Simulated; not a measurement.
CH6OSi···H2O

```xyz
12

Si   -0.9356    0.1656    0.6815
C     0.1323   -1.3916    0.7781
H    -1.7439    0.0781   -0.6029
H    -1.8880    0.1940    1.8425
O    -0.0453    1.5806    0.7488
H     1.5823    0.4682   -1.7564
O     1.0798    1.3050   -1.7621
H     0.7369   -1.4016    1.7078
H    -0.4990   -2.3046    0.7652
H     0.8327   -1.4568   -0.0812
H     0.4866    1.6884   -0.0781
H     0.2612    1.0747   -2.2432
```

Method: RKS PBE-D4/def2-SVP.

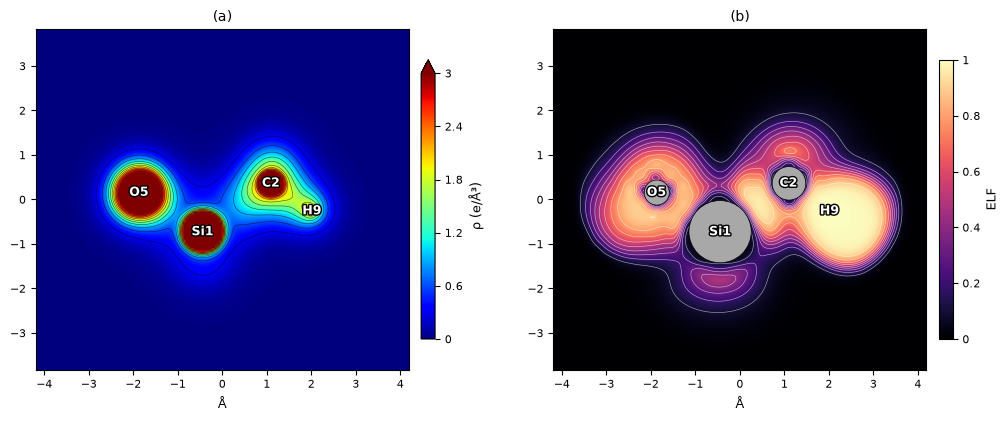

Figure 1. (a) electron density; (b) electron localisation function on the plane of atoms Si1, C2 and H9. Grey discs cover the atomic cores in the ELF map.

### Read the bonding off the picture.

The plane passes through Si, C, O and H nuclei.
Si–O (1.67 Å): ρ at the midpoint is about 1.1 e/Å³; the ELF peaks at about 0.85 between the atoms, as expected for a polar covalent bond.
C–Si (1.89 Å): ρ at the midpoint is about 0.93 e/Å³; the ELF peaks at about 0.95 between the atoms: localised, covalent bonding.
C–H (1.11 Å): ρ is about 1.8 e/Å³ halfway; the ELF climbs to about 1 towards the hydrogen, as it does in any bond to H; a covalent bond by its length.
The ELF also peaks beside O5, away from the bonds: lone-pair regions.

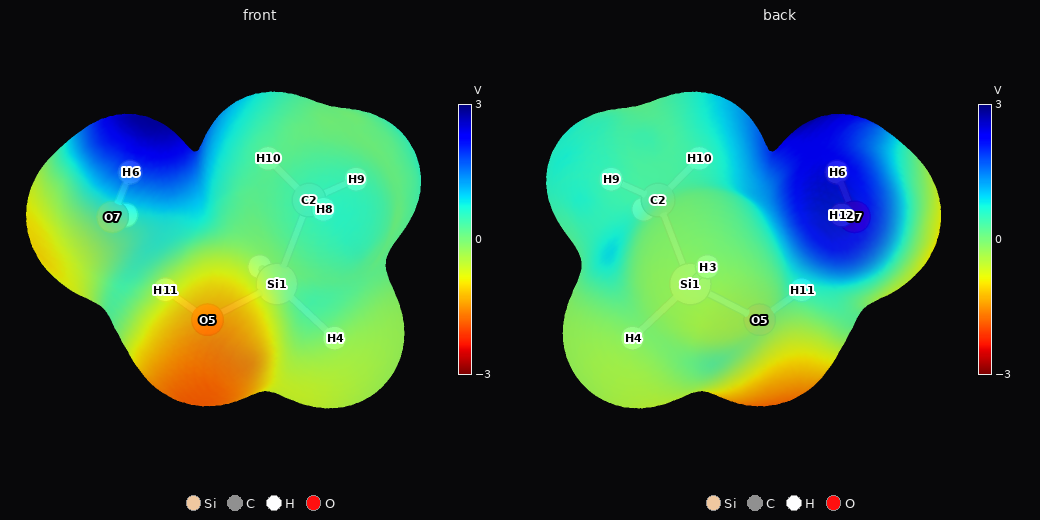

Figure 2. The molecular electrostatic potential painted on the density surface at 0.002 e/bohr³, seen from the front and from behind; the colour scale runs from red (negative) to blue (positive).

### Describe the electrostatic potential map.

The most negative region (about −1.9 V) lies over O5, the most positive (about +2.8 V) over H6. O5 is a likely acceptor of a hydrogen bond.

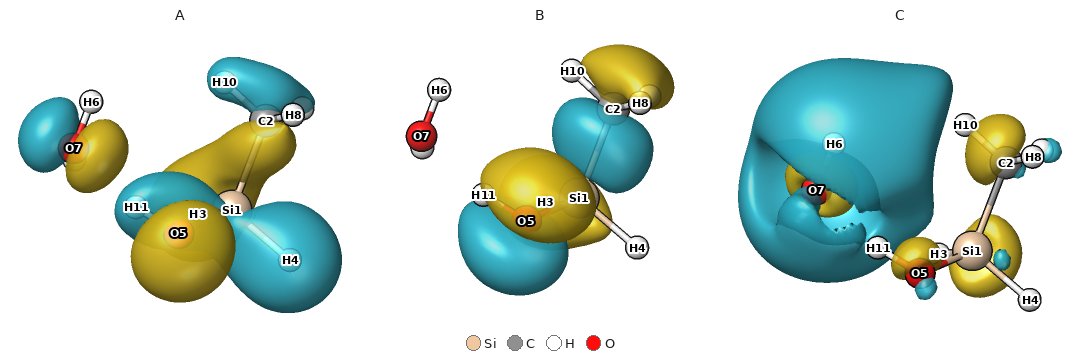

Figure 3. Three frontier orbitals at ±0.08 Å⁻³ᐟ² (yellow and cyan are the two phases), in no order.

### Which picture is the HOMO−1, the HOMO and the LUMO?

A is the HOMO−1 (−7.03 eV). Its weight (Hirshfeld) is mainly on O5 (about 40 %), Si1 (about 15 %), H4 (about 10 %), H3 (about 10 %) and O7 (about 10 %). B is the HOMO (−6.27 eV). It lies mainly on O5 (about 60 %), C2 (about 15 %), Si1 (about 15 %) and H3 (about 10 %). C is the LUMO (−0.50 eV). Its weight (Hirshfeld) is mainly on H6 (about 25 %), O7 (about 20 %), H12 (about 20 %), Si1 (about 10 %) and H10 (about 5 %).

### What is the HOMO–LUMO gap?

5.77 eV between the orbital energies.

Cost: the PBE-D4/def2-SVP relaxation behind this (12 atoms in its input) took 18 s on 2 threads of Intel Xeon Platinum 8488C (Sapphire Rapids), with a peak memory of 0.15 GiB. Launch command: `dft run input.yaml --threads 2 --pin off --max-ram 3072MiB --backend cpu --events-out ev --progress --plain --runs-dir out`. The host was shared, so the time is rough. The program was a development build.
